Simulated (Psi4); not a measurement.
# PBE0/def2-SVPD (density fitting, sweep point 1) run of C4H5N ((Z)-2-Butenenitrile)

Wanted: energy and forces of C4H5N ((Z)-2-Butenenitrile). 

The results are computed with Psi4 1.11.

3 further runs of the same task are left out: 1 that didn't finish, 2 set aside as unsound or not needed.

## Step 1: The structure to begin with

C4H5N has 10 atoms, charge 0, and is taken as a singlet. SMILES: `C/C=C\C#N`. The shape is that of a GFN2-xTB optimisation.

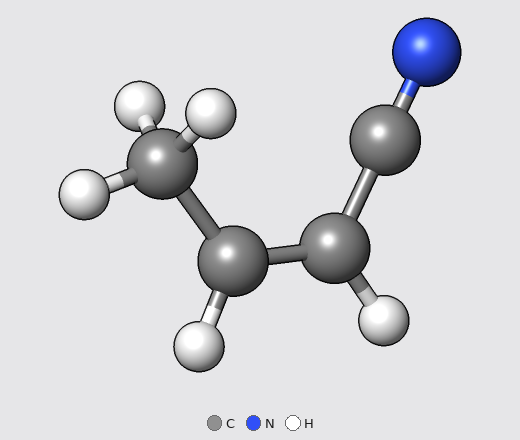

The structure, seen from a chosen angle (carbon grey, nitrogen blue, hydrogen white).

## Step 2: Energy and gradient at PBE0/def2-SVPD (density fitting, sweep point 1)

input.in reads:

```
memory 1600 MB

molecule geom {
  C     -0.889760    -0.855490     0.376970
  C      0.468560    -0.287070     0.612380
  C      1.003850     0.690800    -0.121240
  C      0.325330     1.286140    -1.201710
  N     -0.221440     1.772760    -2.085130
  H     -1.645010    -0.071370     0.426740
  H     -0.950860    -1.291900    -0.620250
  H     -1.127960    -1.621430     1.109570
  H      1.043820    -0.702670     1.428180
  H      1.993470     1.080210     0.074490
  symmetry c1
}

set {
  basis def2-SVPD
  reference rks
  scf_type df
}

result, w = gradient("pbe0", return_wfn=True)
```

The run is started by

```sh
psi4 -i input.in -o input.out -n 1
```

input.out:

```text
Psi4 1.11 release

gradient() will perform analytic gradient computation.

   => Loading Basis Set <=

    Name: DEF2-SVPD
    Role: ORBITAL
    Keyword: BASIS

         ---------------------------------------------------------
                                   SCF
                              RKS Reference
                        1 Threads,   1525 MiB Core
         ---------------------------------------------------------

  ==> Geometry <==

    Molecular point group: c1
    Full point group: C1

    Geometry (in Angstrom), charge = 0, multiplicity = 1:

       Center              X                  Y                   Z               Mass
    ------------   -----------------  -----------------  -----------------  -----------------
         C           -0.995708300969    -1.335920068851     0.835841776904    12.000000000000
         C            0.362611699031    -0.767500068851     1.071251776904    12.000000000000
         C            0.897901699031     0.210369931149     0.337631776904    12.000000000000
         C            0.219381699031     0.805709931149    -0.742838223096    12.000000000000
         N           -0.327388300969     1.292329931149    -1.626258223096    14.003074004430
         H           -1.750958300969    -0.551800068851     0.885611776904     1.007825032230
         H           -1.056808300969    -1.772330068851    -0.161378223096     1.007825032230
         H           -1.233908300969    -2.101860068851     1.568441776904     1.007825032230
         H            0.937871699031    -1.183100068851     1.887051776904     1.007825032230
         H            1.887521699031     0.599779931149     0.533361776904     1.007825032230

  Running in c1 symmetry.

  Rotational constants: A =      0.39928  B =      0.12126  C =      0.09463 [cm^-1]
  Rotational constants: A =  11970.01873  B =   3635.25953  C =   2836.81608 [MHz]
  Nuclear repulsion =  143.298633622684491

  Charge       = 0
  Multiplicity = 1
  Electrons    = 36
  Nalpha       = 18
  Nbeta        = 18

  ==> Algorithm <==

  SCF Algorithm Type is DF.
  DIIS enabled.
  MOM disabled.
  Fractional occupation disabled.
  Guess Type is SAD.
  Energy threshold   = 1.00e-08
  Density threshold  = 1.00e-08
  Integral threshold = 1.00e-12

  ==> Primary Basis <==

  Basis Set: DEF2-SVPD
    Blend: DEF2-SVPD
    Number of shells: 60
    Number of basis functions: 140
    Number of Cartesian functions: 150
    Spherical Harmonics?: true
    Max angular momentum: 2

  ==> DFT Potential <==

   => LibXC <=

    Version 7.1.2

   => Composite Functional: PBE0 <=

    PBE0 Hyb-GGA Exchange-Correlation Functional

    Deriv               =              1
    GGA                 =           TRUE
    Meta                =          FALSE

    Exchange Hybrid     =           TRUE
    MP2 Hybrid          =          FALSE

   => Exchange Functionals <=

    0.7500   Perdew, Burke & Ernzerhof

   => Exact (HF) Exchange <=

    0.2500               HF

   => Correlation Functionals <=

    1.0000   Perdew, Burke & Ernzerhof

   => LibXC Density Thresholds  <==

    XC_HYB_GGA_XC_PBEH:  1.00E-15

   => Molecular Quadrature <=

    Radial Scheme          =       TREUTLER
    Pruning Scheme         =           NONE
    Nuclear Scheme         =       TREUTLER

    Blocking Scheme        =         OCTREE
    BS radius alpha        =              1
    Pruning alpha          =              1
    Radial Points          =             75
    Spherical Points       =            302
    Total Points           =         215325
    Total Blocks           =           1637
    Max Points             =            256
    Max Functions          =            140
    Weights Tolerance      =       1.00E-15

   => Loading Basis Set <=

    Name: (DEF2-SVPD AUX)
    Role: JKFIT
    Keyword: DF_BASIS_SCF

  ==> Integral Setup <==

  DFHelper Memory: AOs need 0.073 GiB; user supplied 0.348 GiB.
  SCF_SUBTYPE=INCORE selected. In-core MEM_DF algorithm will be used.
  Using in-core AOs.

  ==> MemDFJK: Density-Fitted J/K Matrices <==

    J tasked:                   Yes
    K tasked:                   Yes
    wK tasked:                   No
    Memory [MiB]:               356
    Algorithm:                 Core
    Schwarz Cutoff:           1E-12
    Mask sparsity (%):       0.7041
    Fitting Condition:        1E-10

   => Auxiliary Basis Set <=

  Basis Set: (DEF2-SVPD AUX)
    Blend: DEF2-UNIVERSAL-JKFIT
    Number of shells: 155
    Number of basis functions: 467
    Number of Cartesian functions: 549
    Spherical Harmonics?: true
    Max angular momentum: 4

  Cached 100.0% of DFT collocation blocks in 0.769 [GiB].

  Minimum eigenvalue in the overlap matrix is 3.4719267042E-05.
  Reciprocal condition number of the overlap matrix is 3.4385421051E-06.
    Using symmetric orthogonalization.

  ==> Pre-Iterations <==

  SCF Guess: Superposition of Atomic Densities via on-the-fly atomic UHF (no occupation information).

   -------------------------
    Irrep   Nso     Nmo
   -------------------------
     A        140     140
   -------------------------
    Total     140     140
   -------------------------

  ==> Iterations <==

                           Total Energy        Delta E     RMS |[F,P]|

   @DF-RKS iter SAD:  -209.04766765464518   -2.09048e+02   0.00000e+00
   @DF-RKS iter   1:  -209.47366905816341   -4.26001e-01   5.09905e-03 DIIS/ADIIS
   @DF-RKS iter   2:  -209.44199315310809    3.16759e-02   5.46161e-03 DIIS/ADIIS
   @DF-RKS iter   3:  -209.71830571663489   -2.76313e-01   1.76896e-03 DIIS/ADIIS
   @DF-RKS iter   4:  -209.74486607294043   -2.65604e-02   3.80994e-04 DIIS/ADIIS
   @DF-RKS iter   5:  -209.74611340029122   -1.24733e-03   8.86391e-05 DIIS
   @DF-RKS iter   6:  -209.74617296657880   -5.95663e-05   4.97194e-05 DIIS
   @DF-RKS iter   7:  -209.74619911038857   -2.61438e-05   5.27515e-06 DIIS
   @DF-RKS iter   8:  -209.74619936536848   -2.54980e-07   1.52254e-06 DIIS
   @DF-RKS iter   9:  -209.74619938726349   -2.18950e-08   2.74093e-07 DIIS
   @DF-RKS iter  10:  -209.74619938799930   -7.35810e-10   5.61810e-08 DIIS
   @DF-RKS iter  11:  -209.74619938802741   -2.81091e-11   2.24761e-08 DIIS
   @DF-RKS iter  12:  -209.74619938803227   -4.86011e-12   2.87142e-09 DIIS
  Energy and wave function converged.

  ==> Post-Iterations <==

   Electrons on quadrature grid:
      Ntotal   =   36.0000317572 ; deviation = 3.176e-05

    Orbital Energies [Eh]
    ---------------------

    Doubly Occupied:

       1A    -14.393589     2A    -10.283362     3A    -10.278990
       4A    -10.274644     5A    -10.251285     6A     -0.933325
       7A     -0.854489     8A     -0.750944     9A     -0.645998
      10A     -0.536415    11A     -0.509589    12A     -0.456073
      13A     -0.423091    14A     -0.406106    15A     -0.392652
      16A     -0.377730    17A     -0.355237    18A     -0.293817

    Virtual:

      19A     -0.055196    20A      0.014405    21A      0.036559
      22A      0.055964    23A      0.065609    24A      0.092054
      25A      0.108408    26A      0.109443    27A      0.121479
      28A      0.138799    29A      0.141572    30A      0.160153
      31A      0.174898    32A      0.177398    33A      0.197197
      34A      0.223505    35A      0.233163    36A      0.242201
      37A      0.253283    38A      0.255380    39A      0.278979
      40A      0.285125    41A      0.287159    42A      0.303567
      43A      0.314831    44A      0.325449    45A      0.348191
      46A      0.352444    47A      0.361192    48A      0.381172
      49A      0.384371    50A      0.395116    51A      0.399307
      52A      0.416824    53A      0.424374    54A      0.430117
      55A      0.437187    56A      0.447999    57A      0.460890
      58A      0.468398    59A      0.471478    60A      0.475395
      61A      0.490419    62A      0.504058    63A      0.529006
      64A      0.540980    65A      0.544746    66A      0.557740
      67A      0.575637    68A      0.581288    69A      0.635056
      70A      0.639808    71A      0.673613    72A      0.686097
      73A      0.699242    74A      0.758953    75A      0.841178
      76A      0.847371    77A      0.867923    78A      0.899466
      79A      0.925326    80A      0.938820    81A      0.941128
      82A      0.958524    83A      0.971885    84A      0.995979
      85A      0.999699    86A      1.061969    87A      1.072067
      88A      1.118650    89A      1.140013    90A      1.145702
      91A      1.171478    92A      1.195217    93A      1.226708
      94A      1.250076    95A      1.270419    96A      1.300094
      97A      1.326681    98A      1.384310    99A      1.453610
     100A      1.505501   101A      1.517143   102A      1.584024
     103A      1.586274   104A      1.599889   105A      1.678974
     106A      1.681472   107A      1.786566   108A      1.813247
     109A      1.828740   110A      1.838083   111A      1.863398
     112A      1.883090   113A      1.902371   114A      1.956592
     115A      2.024819   116A      2.038593   117A      2.087586
     118A      2.138250   119A      2.173010   120A      2.257755
     121A      2.274703   122A      2.298070   123A      2.337643
     124A      2.407058   125A      2.459489   126A      2.487905
     127A      2.512935   128A      2.597636   129A      2.629258
     130A      2.684214   131A      2.822515   132A      2.943778
     133A      2.951742   134A      3.045111   135A      3.067804
     136A      3.093660   137A      3.126802   138A      3.231827
     139A      3.446198   140A      3.737474

    Final Occupation by Irrep:
              A
    DOCC [    18 ]
    NA   [    18 ]
    NB   [    18 ]

  @DF-RKS Final Energy:  -209.74619938803227

   => Energetics <=

    Nuclear Repulsion Energy =            143.2986336226844912
    One-Electron Energy =                -564.9194322908382446
    Two-Electron Energy =                 234.7299231326992981
    DFT Exchange-Correlation Energy =     -22.8553238525778291
    Empirical Dispersion Energy =           0.0000000000000000
    VV10 Nonlocal Energy =                  0.0000000000000000
    Total Energy =                       -209.7461993880322666

Computation Completed

Properties will be evaluated at   0.000000,   0.000000,   0.000000 [a0]

Properties computed using the SCF density matrix

 Multipole Moments:

 ------------------------------------------------------------------------------------
     Multipole            Electronic (a.u.)      Nuclear  (a.u.)        Total (a.u.)
 ------------------------------------------------------------------------------------

 L = 1.  Multiply by 2.5417464519 to convert [e a0] to [Debye]
 Dipole X            :          1.5616438           -1.1392759            0.4223679
 Dipole Y            :          3.7784769           -4.6998291           -0.9213523
 Dipole Z            :         -3.1481903            4.4231005            1.2749102
 Magnitude           :                                                    1.6287052

 ------------------------------------------------------------------------------------

	total time  =         13 seconds =       0.22 minutes

         ------------------------------------------------------------
                                   SCF GRAD
         ------------------------------------------------------------

  ==> Geometry <==

    Molecular point group: c1
    Full point group: C1

    Geometry (in Angstrom), charge = 0, multiplicity = 1:

       Center              X                  Y                   Z               Mass
    ------------   -----------------  -----------------  -----------------  -----------------
         C           -0.995708300969    -1.335920068851     0.835841776904    12.000000000000
         C            0.362611699031    -0.767500068851     1.071251776904    12.000000000000
         C            0.897901699031     0.210369931149     0.337631776904    12.000000000000
         C            0.219381699031     0.805709931149    -0.742838223096    12.000000000000
         N           -0.327388300969     1.292329931149    -1.626258223096    14.003074004430
         H           -1.750958300969    -0.551800068851     0.885611776904     1.007825032230
         H           -1.056808300969    -1.772330068851    -0.161378223096     1.007825032230
         H           -1.233908300969    -2.101860068851     1.568441776904     1.007825032230
         H            0.937871699031    -1.183100068851     1.887051776904     1.007825032230
         H            1.887521699031     0.599779931149     0.533361776904     1.007825032230

  Nuclear repulsion =  143.298633622684491

  ==> Basis Set <==

  Basis Set: DEF2-SVPD
    Blend: DEF2-SVPD
    Number of shells: 60
    Number of basis functions: 140
    Number of Cartesian functions: 150
    Spherical Harmonics?: true
    Max angular momentum: 2

  ==> DFJKGrad: Density-Fitted SCF Gradients <==

    Gradient:                    1
    J tasked:                  Yes
    K tasked:                  Yes
    wK tasked:                  No
    Integrals threads:           1
    Memory [MiB]:             1144
    Schwarz Cutoff:          1E-12
    Fitting Condition:       1E-10

   => Auxiliary Basis Set <=

  Basis Set: (DEF2-SVPD AUX)
    Blend: DEF2-UNIVERSAL-JKFIT
    Number of shells: 155
    Number of basis functions: 467
    Number of Cartesian functions: 549
    Spherical Harmonics?: true
    Max angular momentum: 4

  ==> DFT Potential <==

   => LibXC <=

    Version 7.1.2

   => Composite Functional: PBE0 <=

    PBE0 Hyb-GGA Exchange-Correlation Functional

    Deriv               =              1
    GGA                 =           TRUE
    Meta                =          FALSE

    Exchange Hybrid     =           TRUE
    MP2 Hybrid          =          FALSE

   => Exchange Functionals <=

    0.7500   Perdew, Burke & Ernzerhof

   => Exact (HF) Exchange <=

    0.2500               HF

   => Correlation Functionals <=

    1.0000   Perdew, Burke & Ernzerhof

   => LibXC Density Thresholds  <==

    XC_HYB_GGA_XC_PBEH:  1.00E-15

   => Molecular Quadrature <=

    Radial Scheme          =       TREUTLER
    Pruning Scheme         =           NONE
    Nuclear Scheme         =       TREUTLER

    Blocking Scheme        =         OCTREE
    BS radius alpha        =              1
    Pruning alpha          =              1
    Radial Points          =             75
    Spherical Points       =            302
    Total Points           =         215325
    Total Blocks           =           1637
    Max Points             =            256
    Max Functions          =            140
    Weights Tolerance      =       1.00E-15

  -Total Gradient:
     Atom            X                  Y                   Z
    ------   -----------------  -----------------  -----------------
       1       -0.005756901489    -0.001504215931    -0.001982755191
       2        0.009327815248     0.004951573353     0.000514907674
       3       -0.007474608129    -0.000465092686    -0.004373962950
       4       -0.006713167809     0.007136788999    -0.011937403222
       5        0.015215403656    -0.013613665887     0.024478905630
       6        0.005714898015    -0.004248608835    -0.000211660761
       7        0.001417302342     0.003257090303     0.006069007349
       8        0.002438619645     0.004646341533    -0.003860334308
       9       -0.006569149364     0.001198292220    -0.005387972548
      10       -0.007634458231    -0.001385539074    -0.003302927005

	total time  =          3 seconds =       0.05 minutes

    Psi4 run time: 0:00:16.46
```

It took 18 s on 1 thread of Intel Xeon Platinum 8488C (Sapphire Rapids), shared host; peak memory 1.1 GiB.

## Step 3: Outcome

Level: PBE0/def2-SVPD (density fitting, sweep point 1).

```
                quantity          value
            total energy  -209.74620 Eh
           dipole moment         4.14 D
             HOMO energy       -8.00 eV
             LUMO energy       -1.50 eV
           HOMO–LUMO gap        6.49 eV
largest force on an atom     1.639 eV/Å
```

The largest force is 1.64 eV/Å: the shape isn't a stationary point for this species at this level.
